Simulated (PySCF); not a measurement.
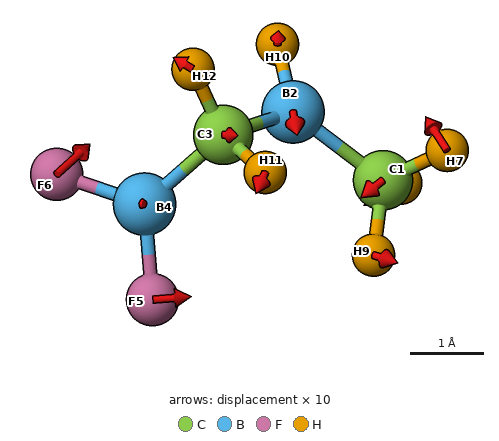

A relaxation of C$_{2}$H$_{6}$B$_{2}$F$_{2}$. The starting structure is drawn; red arrows show the displacements, 10 times their true length. The two geometries are superimposed by the best rigid fit.

Style: ball-and-stick. Shown at a tilt.

The start comes from GFN2-xTB. Its atoms were then displaced at random by about 0.01 Å.

Method: PBE0-D3(BJ)/def2-SVP geometry optimisation, gas phase (PySCF 2.14.0, density-fitted response routines). 

Q: What happened in the run?

A: The energy falls by 3.96 kcal/mol in 9 geometry steps. An F atom moves most after the best rigid fit: 0.081 Å. Largest moves by element: F 0.081 Å, H 0.068 Å, B 0.046 Å, C 0.044 Å. Near-neighbour distances that change, for instance: B–H 1.161 → 1.214 Å, C–H 1.058 → 1.100 Å, B–C 1.590 → 1.560 Å, B–C 1.529 → 1.557 Å. Among the angles between lasting bonds that change: F–B–F 111.2° → 115.9°, C–B–F 125.3° → 121.7°, B–C–H 111.9° → 109.1°.

Cost: the PBE0-D3(BJ)/def2-SVP geometry optimisation behind this (12 atoms in its input) took 45 s of wall time on one thread of Arm Neoverse V1, with a peak memory of 0.47 GiB. The host was shared with other jobs.
